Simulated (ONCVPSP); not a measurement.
**Pseudopotential generation, with input and output: Dy**

- system: dysprosium (Dy, Z = 66), core [Xe] 4f9, reference valence 5d1 (an ion of charge +2), valence charge 3.
- method: ONCV potential, PBE, scalar-relativistic, made with ONCVPSP 4.0.1

**Input**
```
# ATOM AND REFERENCE CONFIGURATION
# atsym  z   nc   nv     iexc    psfile
  Dy 66.00   12    1        4      upf
#
#   n    l    f
    1    0    2.00
    2    0    2.00
    2    1    6.00
    3    0    2.00
    3    1    6.00
    3    2   10.00
    4    0    2.00
    4    1    6.00
    4    2   10.00
    4    3    9.00
    5    0    2.00
    5    1    6.00
    5    2    1.00
#
# PSEUDOPOTENTIAL AND OPTIMIZATION
# lmax
    2
#
#   l,   rc,      ep,       ncon, nbas, qcut
    0    2.80    0.03    4    7    2.80
    1    2.25    0.42    4    7    4.00
    2    2.90    0.00    4    9    6.00
#
# LOCAL POTENTIAL
# lloc, lpopt,  rc(5),   dvloc0
    4    3    1.80    1.00
#
# VANDERBILT-KLEINMAN-BYLANDER PROJECTORs
# l, nproj, debl
    0    3    3.60
    1    2    0.60
    2    3    3.10
#
# MODEL CORE CHARGE
# icmod, fcfact, rcfact
    0    0.00    0.00
#
# LOG DERIVATIVE ANALYSIS
# epsh1, epsh2, depsh
   -2.00    5.00    0.02
#
# OUTPUT GRID
# rlmax, drl
    6.00    0.01
#
# TEST CONFIGURATIONS
# ncnf
    4
# nvcnf
#   n    l    f
    2
    5    2    1.00
    6    0    2.00
#
    2
    5    2    1.00
    6    0    1.00
#
    2
    5    2    1.00
    6    0    1.50
#
    3
    5    2    1.00
    6    0    1.00
    6    1    1.00
#
```

Hardware: 1 CPU thread, shared host.

Command:
```bash
oncvpsp.x < Dy.dat > Dy.out
```

**Output (extracts)**
```
ONCVPSP  (Optimized Norm-Conservinng Vanderbilt PSeudopotential)
scalar-relativistic version 4.0.1

#   n    l    f        energy (Ha)
    1    0    2.00    -1.9728338E+03
    2    0    2.00    -3.2916900E+02
    2    1    6.00    -2.9212750E+02
    3    0    2.00    -7.3899590E+01
    3    1    6.00    -6.2530769E+01
    3    2   10.00    -4.7920017E+01
    4    0    2.00    -1.5248185E+01
    4    1    6.00    -1.1501363E+01
    4    2   10.00    -6.3997582E+00
    4    3    9.00    -8.5403419E-01
    5    0    2.00    -2.4583137E+00
    5    1    6.00    -1.5626791E+00
    5    2    1.00    -5.5771332E-01

Reference configufation results
  iterations    31
  all-electron total energy (Ha)   -1.21563859D+04

Begin loop to  construct optimized pseudo wave functions
and semi-local pseudopoentials for all angular momenta

WARNING wellstate: moderately localized bound state found for n= 6 l=  0
WARNING scattering state with energy  0.05000000
WARNING will be used for the first projector

   Wellstate for l =  0  n =  7
     eigenvalue =   0.0500
     asymptotic potential =   0.5500
     half-point radius =  5.2569

   Wellstate for l =  0  n = 10
     eigenvalue =   3.6500
     asymptotic potential =   4.1500
     half-point radius =  5.0538

   Wellstate for l =  0  n = 11
     eigenvalue =   7.2500
     asymptotic potential =   7.7500
     half-point radius =  4.4478

Calculating optimized projector #   1

 for l=   0

    Fraction of norm inside rc  0.202371
    Optimizing pswf for qcut=   2.80 a_B^-1,  ecut=   3.91 Ha
    Residual kinetic energy error=  5.71D-05 Ha
 ERROR pspot:  first pseudo wave function has node,          program will stop
 ERROR pspot: try changing psp parameters for this l
```

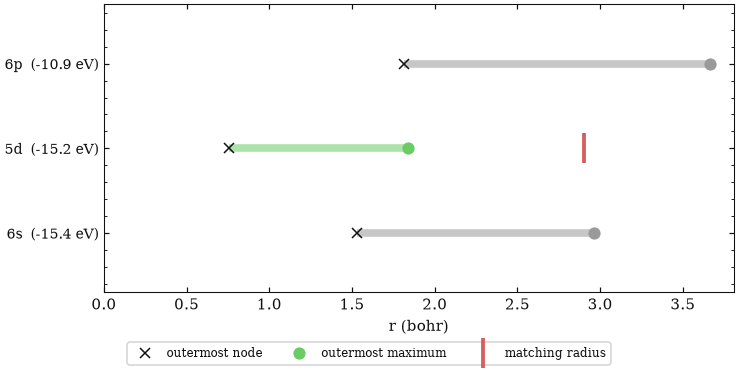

*Outer shells of the all-electron reference atom: each bar runs from the outermost node (or the nucleus) to the outermost maximum of u(r); the tick is the radius chosen for the pseudo-wave. Shells without a tick have no pseudo-wave of their own. Levels, nodes and maxima are from ld1.x, scalar-relativistic.*

- Radii against the shells: 5d: 2.90 bohr, outside the maximum.

**What the run reported**

| quantity | value |
| --- | --- |
| outcome | ended with an error |
| wall time | 0.64 s |

**What went wrong**

The generator stopped with the message “ERROR pspot: first pseudo wave function has node, program will stop”. In words: the optimised pseudo-wave of the first projector has a node, so the radial equation cannot be inverted for a potential. The open f shell is frozen into the core, so the potential fits one valence alone and carries no f magnetism. It was at work on the s channel when it stopped.
